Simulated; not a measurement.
# Zr2S: geometry relaxation

Zr2S (P-3m1, 3 atoms in the cell), computed with DFT, PBE, plane waves, PAW.

The structure was made by a generator, so it may or may not be a known phase. The run did not end well. Figures and captions count atoms from 1; the log counts them from 0 in places.

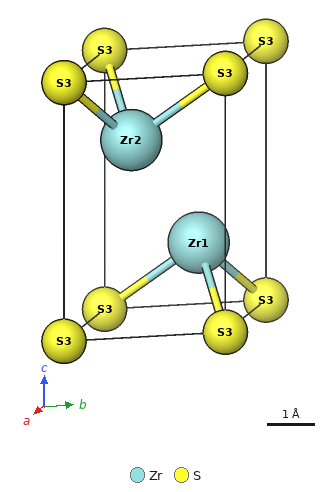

The starting structure (ball-and-stick view of the cell of the calculation, seen slightly off an axis; atoms are numbered from 1 in the order of the input). An atom can appear more than once, as a periodic image. Near neighbours in the periodic cell (some may lie outside the picture): Zr has 3 S at 2.61 Å; S has 6 Zr at 2.61 Å.

### What the run reported

| quantity | value |
| --- | --- |
| outcome | stopped at the time limit |
| space group (tolerance 0.01 Å) | P-3m1 (164) |
| hardware | 1 thread of Arm Neoverse V2, 24 GiB of memory available, shared host |
| wall time | 3.4 min |
| peak memory | 1.6 GiB |

### Diagnosis

Settings chosen away from the usual ones: scf.n_extra_bands set to 2; crystal.symmetry set to {"detect": false}. The run was cut off by its time limit, so the output is incomplete.

### Input
```yaml
crystal:
  lattice:
    - [3.6227509917, 0.0, 0.0]
    - [-1.8113754958, 3.1373943904, 0.0]
    - [0.0, 0.0, 5.6930754548]
  atoms:
    - { symbol: Zr, position: [0.3333333333, 0.6666666667, 0.2751913291] }
    - { symbol: Zr, position: [0.6666666667, 0.3333333333, 0.7248086709] }
    - { symbol: S, position: [0.0, 0.0, 0.0] }
  symmetry: { detect: false }
basis:
  ecutwfc: 420
kpoints:
  mp_grid: { grid: [18, 18, 8] }
hamiltonian:
  xc: pbe
scf:
  occupations: { method: gaussian, width: 0.1 }
  n_extra_bands: 2
output:
  forces: true
  eigenvalues: true
  stress: true
relax:
  adjacent_minimum: "off"
  f_tol: 0.01
  max_steps: 30
  cell: { stress_tol: 0.1, fix: [volume] }
```

Run as:
```bash
dft run input.yaml --threads 1 --pin off --max-ram 2560MiB --backend cpu --events-out ev --progress --plain --runs-dir out
```

### Output
```
scf.n_extra_bands = 2 over 15 filled bands (N_el = 30.0): the run solves 17 bands
the start keeps a symmetry that the run doesn't impose, so 3 atoms are moved at random by 1.00e-2 Å, to let the relaxation leave a saddle point. relax.escape_saddle: false keeps them in place
Engine: dft, aarch64-unknown-linux-gnu
Pseudopotentials: kind: paw
Pseudopotential: Zr, paw, valence charge 12, recommended cutoff 420 eV (normal), Zr.paw
Pseudopotential: S, paw, valence charge 6, recommended cutoff 420 eV (normal), S.paw
Functional definition: PBE
  parameter kappa = 0.804
  parameter beta = 0.06672455060314922
  exchange = pbe_x(kappa = kappa, mu = beta*pi^2/3)
  correlation = pbe_c(beta = beta)
Crystal: 3 atoms, lattice volume = 64.707 Å³
Basis set: ecut = 420 eV, 1243 PW (Γ), exchange–correlation on 50×50×80 points (8 copies of the dense FFT grid, shifted against one another)
Bands: 17, of which v1, the nominal top of the filled ones, is band 15 counted from 1 (14 counted from 0)
Symmetry: 1 space group operations
k-points: 1300 of 2592 (time reversal used)
Non-local potential: Zr, projectors of the file, l = 0: 3, l = 1: 2, l = 2: 2, l = 3: 2
Non-local potential: S, projectors of the file, l = 0: 2, l = 1: 2, l = 2: 2
PAW form: soft (Blöchl's): semilocal exchange-correlation on the pseudo side does not see the compensation charge
PAW one-centre angular grid: Zr, 590 points (default); XC on 64 Gauss nodes
PAW one-centre angular grid: S, 110 points (default); XC on 64 Gauss nodes
Initial density: superposition of atomic densities (neutral atoms: chi_scale 0, normalization atom), corrected by the library's trained network
Initial wavefunctions: pseudopotential atomic-orbital guess
Functional: x = pbe(κ = 0.804, μ = 0.2195149727645171), c = pbe(β = 0.06672455060314922)
SCF iter   1: F=—  HF=-9272.962348 eV  |F-HF|=—  |Δ(HF+E_count)|=         —  Δρ=3.62e-3  dr2=6.15e-3  ethr=1.77e-3  ⟨swp⟩=5.0  Hψ=100005  notcnv=0
preconditioner: auto → Kerker (q_TF=auto, 2.400 Å⁻¹)  [metal: Δε(μ)=0.008 eV  Ē_g=5.963 eV  σ=0.100 eV  W_gap=0.04  n_scr=22 (ndim 8)  ℏωp=17.3 eV  f_vac=0.000  D(μ)=1.05/eV (n_scr^D=2)]
SCF iter   2: F=—  HF=-9272.960594 eV  |F-HF|=—  |Δ(HF+E_count)|=   1.75e-3  Δρ=2.12e-3  dr2=1.88e-3  ethr=2.05e-5  ⟨swp⟩=2.2  Hψ=48574  notcnv=0
SCF iter   3: F=—  HF=-9272.961209 eV  |F-HF|=—  |Δ(HF+E_count)|=   6.15e-4  Δρ=3.38e-4  dr2=9.02e-5  ethr=6.28e-6  ⟨swp⟩=2.0  Hψ=29793  notcnv=0
SCF iter   4: F=—  HF=-9272.961239 eV  |F-HF|=—  |Δ(HF+E_count)|=   3.03e-5  Δρ=8.20e-5  dr2=7.14e-6  ethr=3.01e-7  ⟨swp⟩=2.1  Hψ=28606  notcnv=0
SCF iter   5: F=—  HF=-9272.961239 eV  |F-HF|=—  |Δ(HF+E_count)|=   9.38e-8  Δρ=1.84e-5  dr2=5.63e-7  ethr=2.38e-8  ⟨swp⟩=2.0  Hψ=27161  notcnv=0
SCF iter   6: F=—  HF=-9272.961239 eV  |F-HF|=—  |Δ(HF+E_count)|=   4.40e-8  Δρ=8.85e-6  dr2=1.60e-7  ethr=3.33e-10  ⟨swp⟩=5.0  Hψ=99660  notcnv=0
SCF iter   7: F=-9272.961239 eV  HF=-9272.961239 eV  |F-HF|=3.49e-9  |Δ(HF+E_count)|=   1.90e-8  Δρ=2.70e-6  dr2=7.91e-9  ethr=3.33e-10  ⟨swp⟩=4.0  Hψ=72028  notcnv=0
SCF 1 converged in 7 iterations: F = -9272.961239 eV  dr2 = 7.91e-9
  greatest PAW one-centre occupation: 0.996 electrons in one spin orbital (limit 2), on the Zr atom at site 0 (counted from 0), in its partial waves of l = 0
relax step   1: F+E_penalty+E_count = -9272.96123889 eV  Δ(F+E_penalty+E_count) = +0.000e0 eV  max|allowed force component| = 7.893e-2 eV/Å  Δτ_max = 0.0000 Å  P = -6.230 GPa  Ω = 64.707 Å³  fix = [volume]  reactions: volume -6.230 GPa  (7 SCF iters, dr2 threshold 1.00e-7 eV, accepted)
```

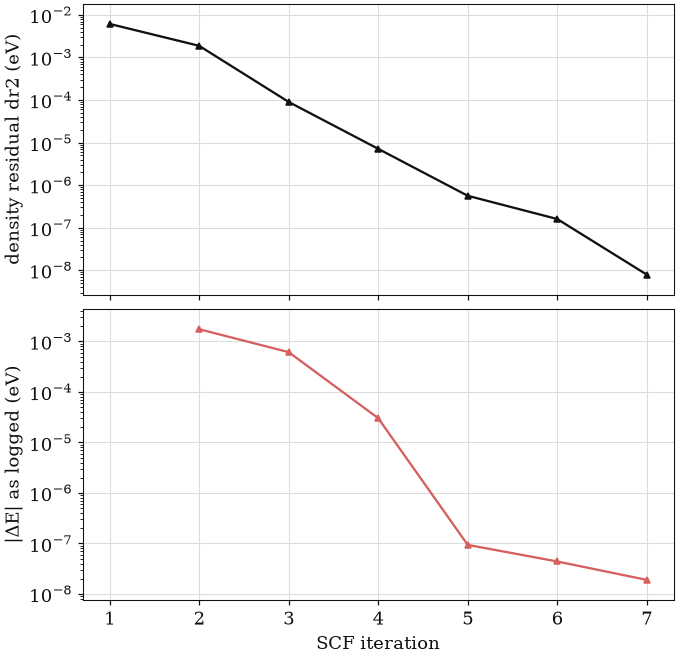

Convergence of the self-consistent field: density residual dr2 and size of the energy change against the SCF iteration. The run ended after 7 iterations.

```
Initial density: handed on by an earlier stage of this run
Initial wavefunctions: those handed on with the density
```
